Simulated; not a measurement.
# Al₃GaAs₄: crystal structure

Al₃GaAs₄ (space group P4̄3m, No. 215); a = 5.623 Å. Cell and atoms were relaxed with LDA.

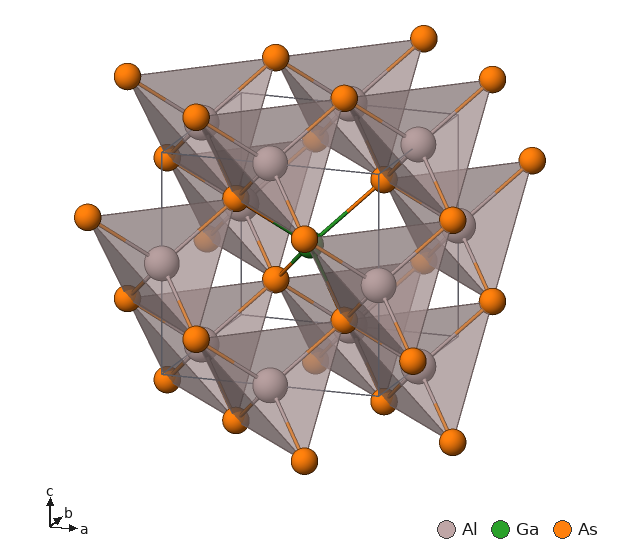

The Al atoms sit inside the shaded polyhedra. The frame is the conventional cell. Atoms beyond the cell are drawn where they complete the neighbours of those inside.

Each Al has four As neighbours, 2.44 Å away, at the corners of a regular tetrahedron. Each Ga has four As neighbours, 2.43 Å away, at the corners of a regular tetrahedron. The AlAs₄ tetrahedra share corners with one another. No two GaAs₄ tetrahedra have an atom in common. Each As is bound to three Al and one Ga. Taken together, the bonds run through the whole crystal in three dimensions.

The conventional cell holds 1 formula unit in 177.8 Å³, which makes a density of 4.21 g/cm³. This arrangement was built for the calculation; it isn't taken from a measured crystal.

Measured cost: 12 s on 4 threads of Arm Neoverse V1, shared host (cell relaxation, LDA, Al3GaAs4, 8 atoms, k-mesh 6×6×6, cutoff 420 eV).
